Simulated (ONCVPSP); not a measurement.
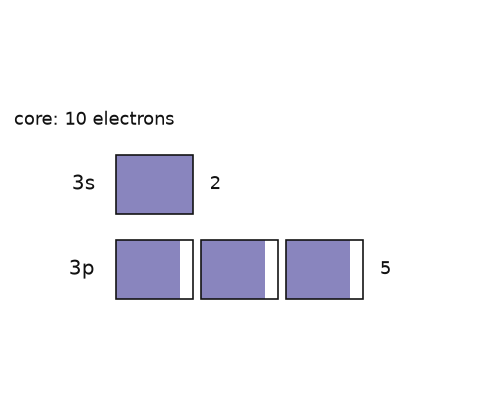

The valence shells of the reference configuration: a box for each of the 2l + 1 orbitals, shaded by the share of the shell that is filled, with the electron count at the right.

# Pseudopotential generation for Cl

Chlorine (Cl, Z = 17), core [Ne], reference valence 3s2 3p5, valence charge 7. Level asked for: ONCV potential, PBE, scalar-relativistic, made with ONCVPSP 4.0.1.

The input:
```
# ATOM AND REFERENCE CONFIGURATION
# atsym  z   nc   nv     iexc    psfile
  Cl 17.00    3    2        4      upf
#
#   n    l    f
    1    0    2.00
    2    0    2.00
    2    1    6.00
    3    0    2.00
    3    1    5.00
#
# PSEUDOPOTENTIAL AND OPTIMIZATION
# lmax
    1
#
#   l,   rc,      ep,       ncon, nbas, qcut
    0    1.05    0.00    5    7    5.90
    1    1.60    0.00    3    7    5.50
#
# LOCAL POTENTIAL
# lloc, lpopt,  rc(5),   dvloc0
    4    3    0.85    0.00
#
# VANDERBILT-KLEINMAN-BYLANDER PROJECTORs
# l, nproj, debl
    0    2    0.60
    1    2    1.30
#
# MODEL CORE CHARGE
# icmod, fcfact, rcfact
    2    0.40    1.15
#
# LOG DERIVATIVE ANALYSIS
# epsh1, epsh2, depsh
   -2.00    5.00    0.02
#
# OUTPUT GRID
# rlmax, drl
    6.00    0.01
#
# TEST CONFIGURATIONS
# ncnf
    4
# nvcnf
#   n    l    f
    2
    3    0    2.00
    3    1    4.00
#
    2
    3    0    2.00
    3    1    3.00
#
    2
    3    0    2.00
    3    1    2.00
#
    2
    3    0    1.00
    3    1    6.00
#
```

Run as:
```bash
oncvpsp.x < Cl.dat > Cl.out
```

Output (extracts):
```
ONCVPSP  (Optimized Norm-Conservinng Vanderbilt PSeudopotential)
scalar-relativistic version 4.0.1

ONCVPSP  (Optimized Norm-Conservinng Vanderbilt PSeudopotential)
scalar-relativistic version 4.0.1 03/01/2019

While it is not required under the terms of the GNU GPL, it is
suggested that you cite D. R. Hamann, Phys. Rev. B 88, 085117 (2013)
in any publication utilizing these pseudopotentials.

test_data: must have ncon+3 <= nbas <= ncon+5, l=   0
 for nproj=2
ERROR: test_data found   1 ERROR; stopping
```

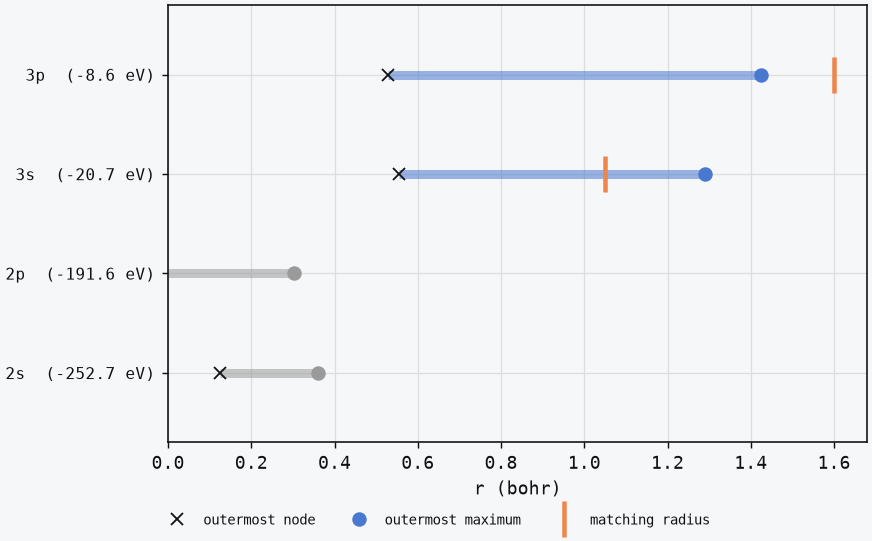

Outer shells of the all-electron reference atom: each bar runs from the outermost node (or the nucleus) to the outermost maximum of u(r); the tick is the radius chosen for the pseudo-wave. Shells without a tick have no pseudo-wave of their own. Levels, nodes and maxima are from ld1.x, scalar-relativistic.

- Radii against the shells: 3s: 1.05 bohr, between node and maximum; 3p: 1.60 bohr, outside the maximum.

What the run reported:

```tsv
quantity	value
outcome	refused by the program
hardware	1 CPU thread, shared host
```

What went wrong:

The generator stopped with the message “test_data: must have ncon+3 <= nbas <= ncon+5, l= 0”. In words: the input breaks a rule of the program on the basis size: nbas must lie between ncon + 3 and ncon + 5.

Run time: the ONCVPSP run behind this lasted 0.01 s of wall time on one thread (processor not recorded).
